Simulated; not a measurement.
## Run report: BN, single-point calculation

BN (Pm-3m, 2 atoms in the cell), set up with DFT, hse6, plane waves, PAW.

The structure was built on a prototype by a generator. The geometry comes from this level: r2SCAN.

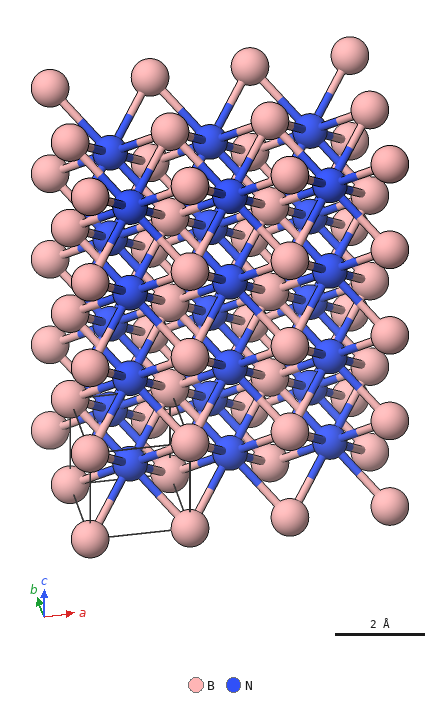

Figure 1. The structure as given in the input (ball-and-stick view of the cell of the calculation, repeated 3 × 2 × 4, seen at an oblique angle).

## What the run reported

- outcome: refused by the program
- space group (tolerance 0.01 Å): Pm-3m (221)
- hardware: 4 threads of Arm Neoverse V1, 24 GiB of memory available, shared host

## Diagnosis

Some settings of this run were drawn to be unusual or wrong. The program refused the input: “YAML parse error: error: line 12 column 7: hamiltonian.xc: unknown variant `hse6`, expected one of `lda`, `lda-pw`, `pw92`, `pbe`, `pbesol`, `rpbe`, `revpbe`, `blyp`, `pbe0`, `revpbe0`, `b3lyp`, `b3lyp5`, `hse06`, `wpbeh`, `hiss`, `lc_wpbe`, `cam_b3lyp`, `hf`, `r2scan`, `r2scanh`, `r2scan0`, `r2scan50` --> …”

## Input
```yaml
crystal:
  lattice:
    - [2.3148041895, 0.0, 0.0]
    - [0.0, 2.3148041895, 0.0]
    - [0.0, 0.0, 2.3148041895]
  atoms:
    - { symbol: B, position: [0.0, 0.0, 0.0] }
    - { symbol: "N", position: [0.5, 0.5, 0.5] }
kpoints:
  mp_grid: { grid: [8, 8, 8] }
hamiltonian:
  xc: hse6
scf:
  occupations: { method: fermi_dirac, width: 0.02 }
  n_extra_bands: 4
output:
  forces: true
  stress: true
  eigenvalues: true
```

Command:
```bash
dft run input.yaml --threads 4 --pin off --max-ram 3686MiB --backend cpu --events-out ev --progress --plain --runs-dir out
```

## What the program printed
```
Error: YAML parse error: error: line 12 column 7: hamiltonian.xc: unknown variant `hse6`, expected one of `lda`, `lda-pw`, `pw92`, `pbe`, `pbesol`, `rpbe`, `revpbe`, `blyp`, `pbe0`, `revpbe0`, `b3lyp`, `b3lyp5`, `hse06`, `wpbeh`, `hiss`, `lc_wpbe`, `cam_b3lyp`, `hf`, `r2scan`, `r2scanh`, `r2scan0`, `r2scan50`
  --> <input>:12:7
   |
10 |   mp_grid: { grid: [8, 8, 8] }
11 | hamiltonian:
12 |   xc: hse6
   |       ^ hamiltonian.xc: unknown variant `hse6`, expected one of `lda`, `lda-pw`, `pw92`, `pbe`, `pbesol`, `rpbe`, `revpbe`, `blyp`, `pbe0`, `revpbe0`, `b3lyp`, `b3lyp5`, `hse06`, `wpbeh`, `hiss`, `lc_wpbe`, `cam_b3lyp`, `hf`, `r2scan`, `r2scanh`, `r2scan0`, `r2scan50`
13 | scf:
14 |   occupations: { method: fermi_dirac, width: 0.02 }
   |
```

The run behind this (2 atoms in its input) lasted 0.01 s of wall time on 4 threads of Arm Neoverse V1. The machine was shared with other jobs. The program was a development build.
